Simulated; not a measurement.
# Run report: WN$_{2}$H$_{4}$SO, single-point calculation

- system: WN$_{2}$H$_{4}$SO, multiplicity 2
- method: UKS BHLYP/def2-TZVPP

The geometry comes from this level: PBE0-D4/def2-TZVP.

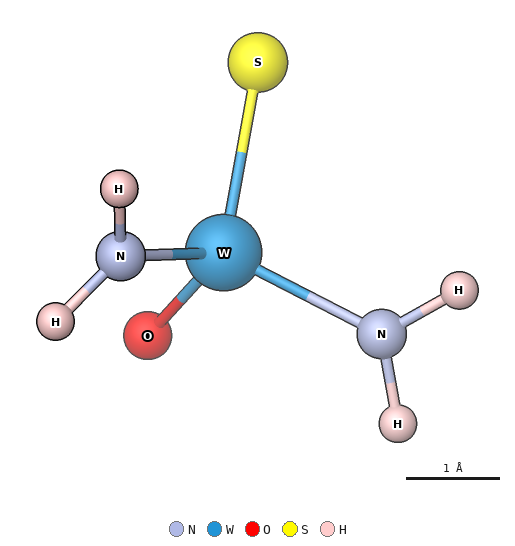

**Figure 1.** The input geometry (ball-and-stick view, seen at a tilt). Sticks mark near contacts. Bond lengths as drawn: H–N 1.01 Å, N–W 1.94 Å, O–W 1.70 Å and S–W 2.14 Å.

### Input
```yaml
crystal:
  periodic: [false, false, false]
  atoms:
    - {symbol: N, position_ang: [-1.215076, 1.116278, -0.263464]}
    - {symbol: W, position_ang: [0.266914, -0.099667, -0.547849]}
    - {symbol: N, position_ang: [0.728933, -1.048585, 1.077506]}
    - {symbol: O, position_ang: [-0.253505, -1.264055, -1.672834]}
    - {symbol: S, position_ang: [1.970775, 1.039065, -1.179899]}
    - {symbol: H, position_ang: [-2.174711, 0.873803, -0.456546]}
    - {symbol: H, position_ang: [-1.116071, 2.085195, -0.003476]}
    - {symbol: H, position_ang: [0.375797, -1.966137, 1.301937]}
    - {symbol: H, position_ang: [1.416945, -0.735896, 1.744634]}
basis:
  gaussian: {orbitals: def2-TZVPP, fitting: {mean_field: cc-pVTZ-jkfit}}
magnetization: {spin_polarized: true, initial_magnetization: 1}
hamiltonian: {xc: {name: BHLYP}}
```

Launched with:
```bash
dft run in.yaml --threads 4 --pin off --events-out ev --progress --plain --max-ram 10444MiB
```

### The program's output
```
Error: a molecule whose nuclei and cores have a total charge of 56 cannot have a net charge of 0 together with 1 unpaired electrons
```

### Outcome

| quantity | value |
| --- | --- |
| outcome | refused by the program |
| hardware | 4 threads of Arm Neoverse V2, 23 GiB of memory available, shared host |

This input holds a deliberate fault: the charge and multiplicity don't fit the number of electrons. The program refused the input: “a molecule whose nuclei and cores have a total charge of 56 cannot have a net charge of 0 together with 1 unpaired electrons”

Timing: the run behind this (9 atoms in its input) lasted 0.05 s of wall time on 4 threads of Arm Neoverse V2. The machine was shared, and the program was a development build.
